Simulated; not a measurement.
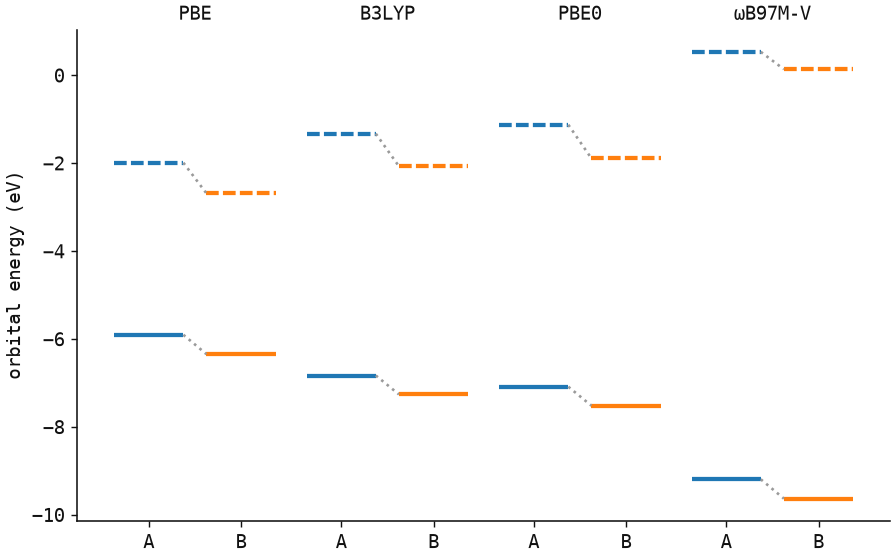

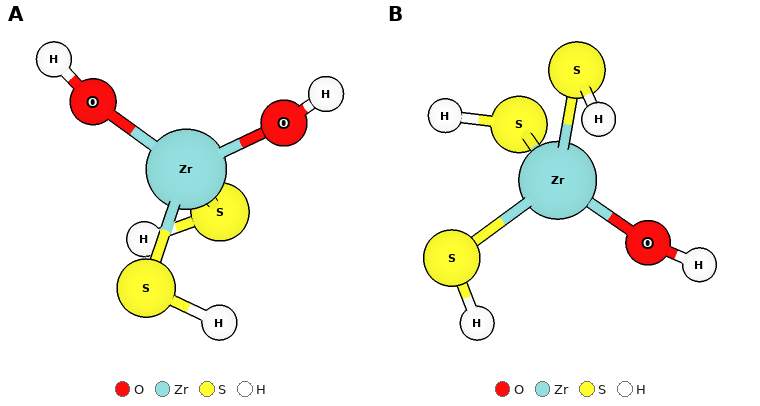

One change: A, ZrH₄S₂O₂ (SMILES [OH][Zr]([OH])([SH])[SH]), becomes B, ZrH₄S₃O (SMILES [OH][Zr]([SH])([SH])[SH]). OH on Zr is replaced by SH. HOMO (solid) and LUMO (dashed) computed in def2-TZVPP at PBE0-D4/def2-TZVP geometries, both minima by their frequencies, gas phase. Empty levels above zero depend strongly on the basis.

### What does the change do to HOMO and LUMO?

PBE: the HOMO falls by 0.44 eV, the LUMO falls by 0.70 eV, and the separation goes from 3.92 to 3.66 eV. B3LYP: the HOMO falls by 0.43 eV, the LUMO falls by 0.74 eV, and the separation goes from 5.50 to 5.19 eV. PBE0: the HOMO falls by 0.43 eV, the LUMO falls by 0.77 eV, and the separation goes from 5.96 to 5.63 eV. ωB97M-V: the HOMO falls by 0.44 eV, the LUMO falls by 0.40 eV, and the separation goes from 9.73 to 9.77 eV.

### Do the functionals agree on the effect?

They agree on the direction for both levels; the HOMO shift lies between −0.44 and −0.43 eV and the LUMO shift between −0.77 and −0.40 eV, while the separations themselves differ by up to 6.1 eV between functionals.

Known limits of this run: core potentials past krypton.
